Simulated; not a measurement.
# How the smearing shapes the phonons of Tl-Pb-Tl stack of (111) layers

Does Tl-Pb-Tl stack of (111) layers have a Kohn anomaly or a soft branch that a wide smearing hides? The first relaxation steps of the session are not shown, so no cell shown is the starting entry, unless a step says so.

Method: DFT PBE, scalar-relativistic, plane waves, PAW.

### 1. The cell after earlier relaxation steps

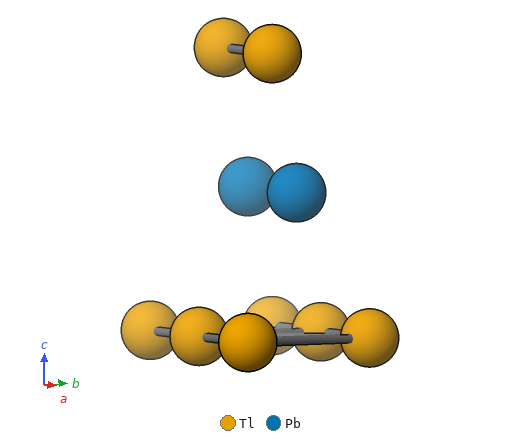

Start, viewed from the side, with the c axis up; thallium orange, lead blue. 2×1×1 cells are drawn. Some periodic images of atoms are drawn too.

The cell holds 3 atoms: 2 Tl and 1 Pb. Cell: a = 3.512 Å, b = 3.512 Å, c = 35.232 Å, α = 90.0°, β = 90.0°, γ = 120.0°. Vacuum lies along c.

### 2. Relaxing tightly for phonons

Residual forces and stress shift phonon frequencies, so the cell is relaxed again, with tight thresholds and the mesh and smearing of this input. Earlier relaxation steps are not shown.

input.yaml

```yaml
crystal:
  lattice:
    - [3.5121020851, 0.0, 0.0]
    - [-1.7560510426, 3.0415696264, 0.0]
    - [0.0, 0.0, 35.231536658]
  atoms:
    - { symbol: Tl, position: [0.0, 0.0, 0.1562083473] }
    - { symbol: Pb, position: [0.3333333333, 0.6666666667, 0.2372273762] }
    - { symbol: Tl, position: [0.6666666667, 0.3333333333, 0.3182464051] }
  periodic: [true, true, false]
kpoints:
  mp_grid: { grid: [9, 9, 1] }
hamiltonian:
  xc: pbe
scf:
  occupations: { method: methfessel_paxton, width: 0.2 }
output:
  forces: true
  stress: true
  eigenvalues: true
  write_density: true
  write_potential: true
  elf: true
  volumetric_format: npy
relax:
  adjacent_minimum: "off"
  f_tol: 0.001
  max_steps: 60
  cell: { stress_2d_tol: 0.002 }
```

Started as:

```sh
dft run input.yaml --threads 4 --pin off --max-ram 8192MiB --backend cpu --events-out ev --progress --plain --runs-dir out
```

Numbers of over 12 decimals in the logs are rounded to 6 here.

Log:

```text
[the first part of the log is left out]
  E_paw        = -30733.424862  (= ΣΔE_a)
  E_vpaw       = -879.624355  (= ΣTr[D̂ρ^β])
  E_aug_tail   = 0.000116  (compensation charges beyond the density's cutoff)
  E_ewald      = 38107.864222
  E_smearing   = -0.003451  (= −TS)
  E_closure    = -0.000000  (closes the sum)
  Σ components = -34794.493230   (vs F -34794.493230, Δ=0.00e0)
--- Forces (eV/Å), atoms counted from 1 ---
  atom   1  Tl     0.00000000    -0.00000000     0.00000919
  atom   2  Pb    -0.00000000    -0.00000000     0.00000000
  atom   3  Tl    -0.00000000     0.00000000    -0.00000919
  max |Σ_I F_I| component: 9.25e-18 eV/Å
--- 2D stress c σ (N/m, compression-positive) ---
        0.000019      -0.000000       0.000000
       -0.000000       0.000019      -0.000000
        0.000000      -0.000000       0.000000
  P = ½ c Tr σ = 0.0000 N/m
--- Band table (eV; the first three rows and the last of 12) ---
  k-point 0: bands = ["-20.4575", "-20.4575", "-20.4484", "-20.2816", "-20.2816", "-15.2142", "-15.1858", "-15.0532", "-15.0532", "-15.0518", "-15.0518", "-14.8393", "-14.8393", "-14.8363", "-14.8363", "-14.1339", "-11.7414", "-10.6203", "-5.7600", "-3.0236", "-0.8099 (-0.8110°)", "-0.0476 (-0.0991°)", "0.4601", "1.0110"]
  k-point 1: bands = ["-20.4670", "-20.4302", "-20.4260", "-20.2979", "-20.2852", "-15.1815", "-15.1547", "-15.0620", "-15.0601", "-15.0089", "-15.0075", "-14.8828", "-14.8686", "-14.8457", "-14.8425", "-13.9089", "-11.5342", "-10.4421", "-5.5201", "-2.8392", "-0.6429 (-0.6439°)", "0.1362 (0.0900°)", "0.6314", "0.9227"]
  k-point 2: bands = ["-20.4941", "-20.3680", "-20.3602", "-20.3385", "-20.2942", "-15.1645", "-15.1584", "-15.0344", "-15.0043", "-14.9606", "-14.9474", "-14.8943", "-14.8931", "-14.8617", "-14.8580", "-13.2690", "-10.9011", "-9.9034", "-4.8376", "-2.6835", "-1.6030", "-0.3802 (-0.3803°)", "0.3490", "0.7165"]
  k-point 11: bands = ["-20.3773", "-20.3773", "-20.3508", "-20.3508", "-20.2827", "-15.0341", "-15.0185", "-15.0054", "-15.0054", "-14.9117", "-14.9116", "-14.9064", "-14.9064", "-14.8820", "-14.8820", "-10.4102", "-7.9186", "-7.9186", "-4.9098", "-4.9098", "-4.2299", "-2.8146", "-2.8146", "-2.7607"]
  ° read free of the cell's end (the report's vacuum.weakly_bound_levels)
--- Relaxed structure (3 steps of the walk, 3 accepted, 1 SCFs on fresh bases) ---
  F+E_penalty+E_count = -34794.49323021 eV   max|allowed force component| = 9.192e-6 eV/Å   (the final SCF, on the basis selected at the relaxed cell)
  cell:  # Å, volume = 376.1042 Å³
    - [3.510937, 2.8857967131221028e-11, 0]
    - [-1.755468, 3.040560, 0]
    - [0, 0, 35.231536658]
  atoms:
    - { symbol: Tl, position: [0, 0, 0.156195] }
    - { symbol: Pb, position: [0.333333, 0.666667, 0.2372273762] }
    - { symbol: Tl, position: [0.666667, 0.333333, 0.318260] }
```

Run time: 5.2 s. Hardware: 4 threads of Intel Xeon 6975P-C (Granite Rapids), shared host; peak memory 0.83 GiB; 19 s of CPU time.

Little changed from the start: no atom moved by 0.005 Å and no cell edge by 0.1 %.

Numbers from this step:

- metallic on mesh: yes
- gap on the k-mesh: 0 eV

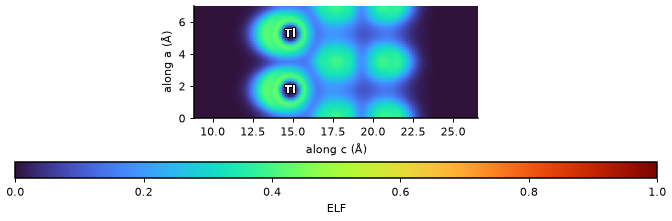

ELF in the ca plane at fractional y = 0.000, with atoms of Tl within 0.2 Å of it. It is the smooth field of the valence electrons, not physical close to the nuclei. The map starts off the cell's origin, so that atoms lie inside it. The far vacuum is left out of the map.

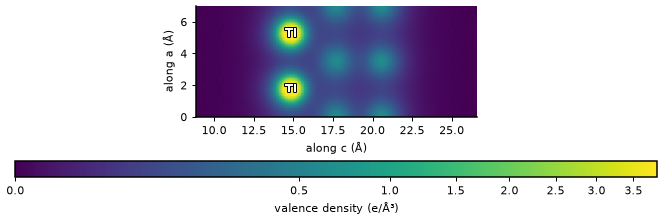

Valence density in the ca plane at fractional y = 0.000, with atoms of Tl within 0.2 Å of it. It is the smooth field of the valence electrons, not physical close to the nuclei. The map starts off the cell's origin, so that atoms lie inside it. The colour scale is stretched toward low values. The far vacuum is left out of the map.

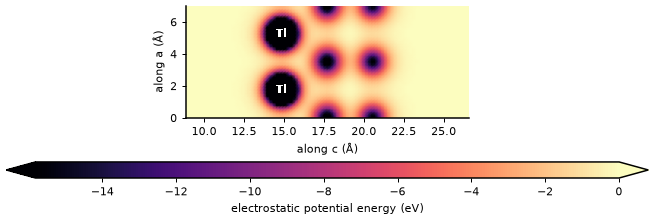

Electrostatic potential energy in the ca plane at fractional y = 0.000, with atoms of Tl within 0.2 Å of it. With pseudopotentials it is smooth inside the atoms' cores, unlike the true potential. The map starts off the cell's origin, so that atoms lie inside it. The far vacuum is left out of the map.

### 3. Wavevectors along a line: Fermi–Dirac smearing of 0.1 eV

The smearing blurs the Fermi surface that screens the phonons; a Fermi–Dirac width is an electronic temperature.

input.yaml

```yaml
crystal:
  lattice:
    - [3.5109365863, 0.0, 0.0]
    - [-1.7554682932, 3.0405602748, 0.0]
    - [0.0, 0.0, 35.231536658]
  atoms:
    - { symbol: Tl, position: [0.0, 0.0, 0.1561952251] }
    - { symbol: Pb, position: [0.3333333333, 0.6666666667, 0.2372273762] }
    - { symbol: Tl, position: [0.6666666667, 0.3333333333, 0.3182595273] }
  periodic: [true, true, false]
kpoints:
  mp_grid: { grid: [15, 15, 1] }
hamiltonian:
  xc: pbe
scf:
  occupations: { method: fermi_dirac, width: 0.1 }
output:
  eigenvalues: true
phonons:
  method: dfpt
  qpoints: [[0, 0, 0], [0.333333333, 0.0, 0.0]]
```

Log:

```text
Warning: crystal.symmetry: narrowed to the stabiliser of the run's FFT grids — unitary ops 12 → 6. A phonons.method: dfpt run fills in the rows of the dynamical matrix that it does not solve by its symmetry operations, which is exact only for operations that map its FFT grids onto themselves: filled in by any other, the frequencies could depend on the order in which like atoms are typed, or, by more than the grids' own error, on where the crystal sits among the grids' points. Excluded: 6 operations. The run can therefore solve more perturbations, solve them on more k-points, or both, and cost more. [rest of the remark cut]
The run solves and reports these wavevectors of phonons.qpoints, in the list's order, at another value: [0.333333333, 0.0, 0.0] as [0.333333, 0.0, 0.0].
[...]
Crystal: 3 atoms, lattice volume = 376.104 Å³
Basis set: ecut = 420 eV, 7335 PW (Γ), exchange–correlation on 48×48×480 points (8 copies of the dense FFT grid, shifted against one another)
Bands: 24, of which v1, the nominal top of the filled ones, is band 20 counted from 1 (19 counted from 0)
Symmetry: 12 space group operations
k-points: 27 of 225 (irreducible under 6 space group operations, time reversal used)
[...]
SCF iter   1: F=—  HF=-34794.532953 eV  |F-HF|=—  |Δ(HF+E_count)|=         —  Δρ=1.26e-3  dr2=3.86e-2  ethr=1.77e-3  ⟨swp⟩=12.3  Hψ=10003  notcnv=0  defer=8
automatic band count: the SCF goes on with 28 bands, as 24 were too few: the levels above may hold too much charge
[...]
SCF iter   2: F=—  HF=-34794.527381 eV  |F-HF|=—  |Δ(HF+E_count)|=   5.57e-3  Δρ=4.93e-4  dr2=9.64e-3  ethr=9.66e-5  ⟨swp⟩=3.1  Hψ=1594  notcnv=0  defer=24
[...]
SCF iter   9: F=-34794.526380 eV  HF=-34794.526380 eV  |F-HF|=9.46e-11  |Δ(HF+E_count)|=   1.15e-9  Δρ=4.78e-8  dr2=9.73e-12  ethr=1.00e-12  ⟨swp⟩=17.0  Hψ=7179  notcnv=0
SCF 1 converged in 9 iterations: F = -34794.526380 eV  dr2 = 9.73e-12
[...]
NSCF: frozen V_eff on 27 k-points
[...]
DFPT response loops at q = (0, 0, 0) (fractional): preconditioner auto → none (partly filled bands, converged f_vac=0.714); β = 0.50; Broyden in place of MSR1
[...]
SCF converged after 9 iterations
Free energy (F): -34794.526380 eV
[...]
Internal energy: -34794.487782 eV  (E = F + TS)
E sigma→0 (E₀):  -34794.507081 eV
Entropy (-TS):   -0.038598 eV (-12.866 meV/atom)
Fermi energy:    -3.583426 eV
[...]
--- Band table (eV; the first three rows and the last of 27) ---
  k-point 0: bands = [... 16 lower, -11.7581, -10.6332, -5.7703, -3.0329, -0.8131 (-0.8142°), -0.0482 (-0.0995°), 0.4589, 1.0102, ... 4 higher]
  k-point 1: bands = [... 16 lower, -11.6838, -10.5693, -5.6833, -2.9644, -0.7513 (-0.7523°), 0.0214 (-0.0291°), 0.5246, 1.0768, ... 4 higher]
  k-point 2: bands = [... 16 lower, -11.4589, -10.3764, -5.4267, -2.7745, -0.5817 (-0.5825°), 0.1514 (0.1271°), 0.4261, 0.7294, ... 4 higher]
  k-point 26: bands = [... 16 lower, -7.9349, -7.9349, -4.9170, -4.9170, -4.2473, -2.8291, -2.8291, -2.7784, ... 4 higher]
  ° read free of the cell's end (the report's vacuum.weakly_bound_levels)
--- Phonons (Γ-DFPT): 6 representative perturbations + reference (Σ response iterations 23) ---
  ASR residual: 3.217e-4 → 0.000e0 eV/Å²; symmetrization residual: 2.213e-4 eV/Å²
  The last average, over the group as it would stand without the narrowing to the FFT grids, took up to 2.071e-5 eV/Å² of the zone centre's force constants
  ASR residual per site (eV/Å²): 1.64e-4 3.22e-4 1.28e-4
  Γ frequencies (cm⁻¹): 0.00 0.00 0.00 17.05 17.05 27.64 27.64 46.61 79.24
  non-analytic LO–TO correction: not included (Born effective charges unavailable; polar crystals: no LO–TO splitting at Γ)
--- Phonons (arbitrary-q DFPT): 2 explicit q-points ---
  q = [0, 0, 0] (of the zone-centre solve; hermiticity 1.39e-4, symmetrization 3.16e-11, taken by the last average 6.52e-6): -0.00 0.00 0.00 17.05 17.05 27.64 27.64 46.61 79.24
  q = [0.333333, 0, 0] (6 solved perturbations in 1035 linear systems a pass and spin channel, the states on 225 of 225 k-point pairs; hermiticity 5.81e-5, symmetrization 2.20e-9, taken by the last average 2.42e-5): 23.96 25.61 27.53 39.01 44.42 51.10 56.95 67.52 69.39
  sum rule: each row above includes the acoustic sum rule's correction from the zone centre's row sums; it moved no ω² by more than (0.65 cm⁻¹)²
```

Wall time 3 min (4 threads); peak memory 4.6 GiB; 12 min of CPU time.

In the SCF lines HF is the Harris–Foulkes energy and dr2 the Hartree energy of the density residual, in eV; the loop may stop once dr2 is under the threshold and the program's other checks hold. Hψ counts applications of the Hamiltonian.

Each wavevector solved by linear response. Table of frequency by |q| along the line; 7 of 9 lines:

```csv
|q| along the line (Å⁻¹),mode 1 (cm⁻¹),mode 2 (cm⁻¹),mode 3 (cm⁻¹),mode 4 (cm⁻¹),mode 5 (cm⁻¹),mode 6 (cm⁻¹),mode 7 (cm⁻¹)
0.000,0,0,0,17.1,17.1,27.6,27.6
0.689,24.0,25.6,27.5,39.0,44.4,51.1,57.0
```

### 4. Wavevectors along a line: Fermi–Dirac smearing of 0.25 eV

The smearing blurs the Fermi surface that screens the phonons; a Fermi–Dirac width is an electronic temperature.

Changes to input.yaml since step 3:

```diff
@@ -15,3 +15,3 @@
 scf:
-  occupations: { method: fermi_dirac, width: 0.1 }
+  occupations: { method: fermi_dirac, width: 0.25 }
 output:
```

Wider smearing eases the sum over k-points of a metal but moves the result away from its zero-temperature value.

Log:

```text
[...]
band count auto-derived: 29 (N_el = 40.0; filled up to band 20; 24 by the electrons, moments and atoms)
[...]
Crystal: 3 atoms, lattice volume = 376.104 Å³
Basis set: ecut = 420 eV, 7335 PW (Γ), exchange–correlation on 48×48×480 points (8 copies of the dense FFT grid, shifted against one another)
Bands: 29, of which v1, the nominal top of the filled ones, is band 20 counted from 1 (19 counted from 0)
Symmetry: 12 space group operations
k-points: 27 of 225 (irreducible under 6 space group operations, time reversal used)
[...]
SCF iter   1: F=—  HF=-34794.657614 eV  |F-HF|=—  |Δ(HF+E_count)|=         —  Δρ=1.06e-3  dr2=3.62e-2  ethr=1.77e-3  ⟨swp⟩=11.1  Hψ=5493  notcnv=0
[...]
SCF iter  10: F=-34794.652595 eV  HF=-34794.652595 eV  |F-HF|=1.46e-11  |Δ(HF+E_count)|=  9.75e-10  Δρ=1.67e-8  dr2=1.74e-12  ethr=1.00e-12  ⟨swp⟩=15.4  Hψ=6335  notcnv=0
SCF 1 converged in 10 iterations: F = -34794.652595 eV  dr2 = 1.74e-12
[...]
WARN: eigensolver did not converge in 11 slots of this pass, the one above among them; of largest residual over every band (k=8): 1 band(s) unlocked (lowest unlocked band 28, counted from 0; max residual 1.00e-4 eV among the unlocked bands, 1.00e-4 eV over every band); of lowest unlocked band (k=2): band 28
[...]
SCF converged after 10 iterations
Free energy (F): -34794.652595 eV
[...]
Internal energy: -34794.327325 eV  (E = F + TS)
E sigma→0 (E₀):  -34794.489960 eV
Entropy (-TS):   -0.325270 eV (-108.423 meV/atom)
Fermi energy:    -3.612572 eV
[...]
--- Band table (eV; the first three rows and the last of 27) ---
  k-point 0: bands = [... 16 lower, -11.8014, -10.6736, -5.8123, -3.0688, -0.8432 (-0.8443°), -0.0799 (-0.1270°), 0.4310, 0.9926, ... 5 higher]
  k-point 1: bands = [... 16 lower, -11.7271, -10.6097, -5.7253, -3.0003, -0.7815 (-0.7825°), -0.0103 (-0.0567°), 0.4965, 1.0590, ... 5 higher]
  k-point 2: bands = [... 16 lower, -11.5022, -10.4168, -5.4689, -2.8105, -0.6125 (-0.6133°), 0.1181 (0.0960°), 0.3904, 0.7005, ... 5 higher]
  k-point 26: bands = [... 16 lower, -7.9764, -7.9764, -4.9524, -4.9524, -4.2961, -2.8685, -2.8685, -2.8218, ... 5 higher]
  ° read free of the cell's end (the report's vacuum.weakly_bound_levels)
[...]
ASR residual: 3.743e-4 → 0.000e0 eV/Å²; symmetrization residual: 3.265e-4 eV/Å²
[...]
ASR residual per site (eV/Å²): 2.97e-4 3.74e-4 3.39e-4
  Γ frequencies (cm⁻¹): 0.00 0.00 0.00 16.32 16.32 26.99 26.99 44.64 75.64
[...]
--- Phonons (arbitrary-q DFPT): 2 explicit q-points ---
[...]
```

The job ended after 2.8 min (4 threads; peak memory 4.8 GiB; 11 min of CPU time).

Each wavevector solved by linear response. Table of frequency by |q| along the line; 7 of 9 lines:

```csv
|q| along the line (Å⁻¹),mode 1 (cm⁻¹),mode 2 (cm⁻¹),mode 3 (cm⁻¹),mode 4 (cm⁻¹),mode 5 (cm⁻¹),mode 6 (cm⁻¹),mode 7 (cm⁻¹)
0.000,0,0,0,16.3,16.3,27.0,27.0
0.689,23.3,24.6,27.2,37.1,42.7,49.5,56.6
```

Against step 3 (now smearing width 0.25 eV), the free energy moves by -42.1 meV an atom.

(Part 1 of 2 ends here.)

[Logs are printed without paths, hosts, clocks, repeated set-up lines and the standing remarks that a program may print on its own settings, such as how far it seeks lower states.]

[Hosts, paths, dates, database ids (printed as entryN), source tags and the programs' standing remarks are cut or masked in the printed files.]
